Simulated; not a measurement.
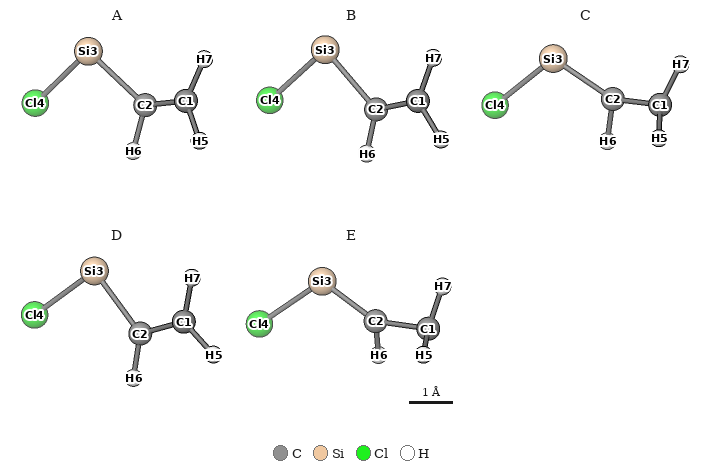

5 geometries from one relaxation of C2H3ClSi, in shuffled order. Style: ball-and-stick. Shown from a free direction.



These are results of RKS PBE-D4/def2-SVP, not measurements. Set-up: force threshold 0.03 eV/Å; at most 250 steps.

**Order the frames from highest to lowest energy.**

E, C, A, B, D. They are steps 0, 1, 3, 4, 10, at +350.6 kJ/mol, +169.6 kJ/mol, +30.3 kJ/mol, +9.85 kJ/mol relative to the last. H5 moves most after the best rigid fit: 0.71 Å. Largest moves by element: H 0.71 Å, Cl 0.33 Å, C 0.31 Å, Si 0.29 Å. Among the contacts that change: C2–Si3 1.683 → 1.894 Å, C1–C2 1.442 → 1.356 Å, Si3–Cl4 2.058 → 2.124 Å, C2–H6 1.060 → 1.106 Å. Among the angles between lasting bonds that change: C1–C2–Si3 153.1° → 116.2°, Si3–C2–H6 102.7° → 124.3°, C1–C2–H6 100.6° → 119.5°. Over 10 geometry steps the energy falls by 350.6 kJ/mol. The largest force component goes from 4.7 to 0.012 eV/Å. The run took 13 s on 2 threads of Arm Neoverse V2 (shared host).
